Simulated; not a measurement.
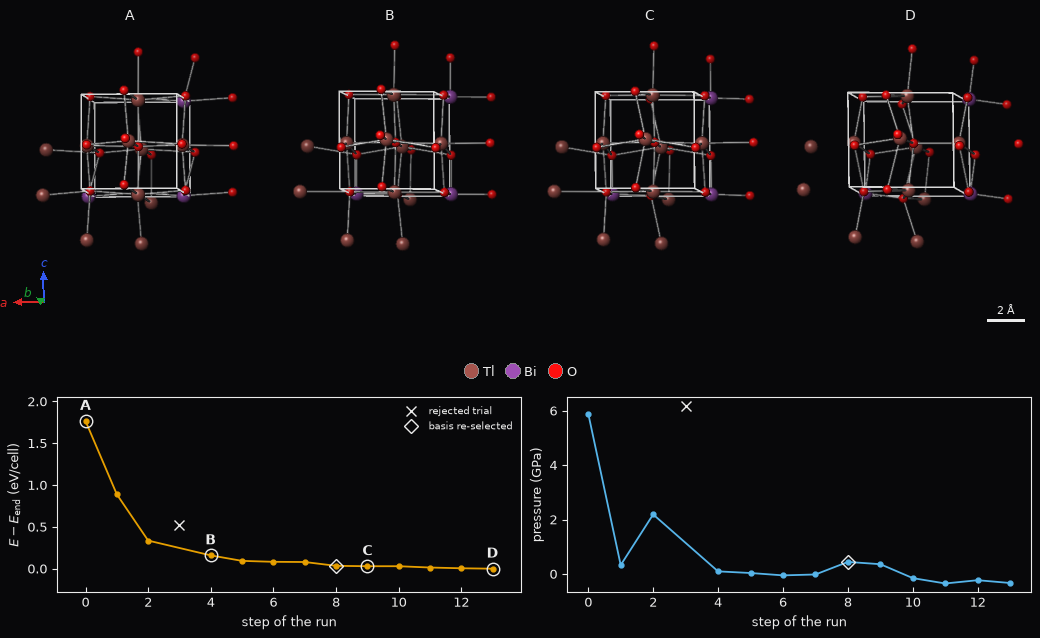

Frames of a relaxation of a crystal of Tl3BiO4 (a generated structure, set up in P1) (coarse preliminary run), marked on the history of the run. The picture is a ball-and-stick view of the cell of the calculation, seen from a free direction.

Method: DFT PBE, scalar-relativistic, plane waves, PAW. (plane-wave cutoff 420 eV; k-point mesh 4 × 4 × 4; occupations gaussian; smearing width 0.2 eV; no spin polarisation; cell and atoms relaxed; force threshold 0.025 eV/Å; at most 60 steps)

Question: What happens along the run?

Answer: The run was cut off at its time limit before the relaxation converged, so the last structure is only a point on the way. An O atom moves most relative to the cell: 0.66 Å along [3 −2 −2]. Largest moves by element: O 0.66 Å, Bi 0.41 Å, Tl 0.31 Å. The drawn cell changes as follows: a 5.269 → 5.774 Å (+9.6 %), b 5.037 → 5.136 Å (+2.0 %), c 5.164 → 5.160 Å (−0.1 %), α 89.8° → 89.1°, β 89.5° → 88.3°, γ 91.6° → 88.5°; the volume changes by +11.6 %. Some distances before and after: Bi–O 2.591 → 3.738 Å, O–Tl 2.600 → 3.286 Å, Bi–O 2.692 → 2.083 Å, O–Tl 2.137 → 2.703 Å. Near contacts open: Bi–O (2.59 → 3.74 Å). Among the angles between lasting bonds that change: Tl–O–Tl 176.9° → 166.2°, O–Tl–O 176.9° → 166.2°, O–Bi–O 84.2° → 94.4°. The space group stays P1 (No. 1). After 11 accepted moves (13 points after the start) the energy has fallen by 1.766 eV per cell of the calculation. The largest force component goes from 2.6 to 0.15 eV/Å. The pressure goes from 5.89 to −0.33 GPa. The line search rejected the trial step at point 3 of the run, counted from 0. The SCF was repeated once at an unchanged geometry on a basis and grid sized afresh for the cell, which shifted the energy by 45.8 meV per cell of the calculation at most. Energy changes below include the shifts from bases selected anew. From step 0 to 4: the Bi atom moves most (0.41 Å), volume +7.4 %, energy −1.607 eV per cell of the calculation. From step 4 to 9: an O atom moves most (0.23 Å), volume +1.4 %, energy −0.130 eV per cell of the calculation. From step 9 to 13: an O atom moves most (0.32 Å), volume +2.5 %, energy −29.5 meV per cell of the calculation.

| step | E − E(0), meV/atom | largest force component, eV/Å | pressure, GPa | volume, Å³/atom | note |
| --- | --- | --- | --- | --- | --- |
| 0 | 0.00 | 2.5779 | 5.89 | 17.124 |  |
| 1 | -109.66 | 1.0017 | 0.33 | 17.794 |  |
| 2 | -178.70 | 0.6428 | 2.19 | 17.717 |  |
| 3 | -155.04 | 3.7137 | 6.16 | 18.109 | rejected |
| 4 | -200.85 | 0.5300 | 0.10 | 18.385 |  |
| 5 | -209.05 | 0.1089 | 0.04 | 18.546 |  |
| 6 | -210.45 | 0.0414 | -0.05 | 18.605 |  |
| 7 | -210.74 | 0.0237 | -0.02 | 18.595 |  |
| 8 | -216.46 | 0.0264 | 0.44 | 18.595 | same geometry, new basis |
| 9 | -217.05 | 0.0400 | 0.36 | 18.640 |  |
| 10 | -217.04 | 0.0666 | -0.15 | 18.851 |  |
| 11 | -219.00 | 0.0719 | -0.35 | 18.971 |  |
| 12 | -220.10 | 0.1323 | -0.23 | 19.035 |  |
| 13 | -220.74 | 0.1481 | -0.33 | 19.110 |  |

Time and hardware: the PBE cell relaxation behind this (8 atoms in its input) was stopped at its time limit after 5.2 min of wall time on one thread of Intel Xeon Platinum 8259CL (Skylake/Cascade Lake), with a peak memory of 0.56 GiB. Launch command: `dft run input.yaml --threads 1 --pin off --max-ram 2048MiB --backend cpu --events-out ev --progress --plain --runs-dir out`. The host was shared with other jobs. The program was a development build.
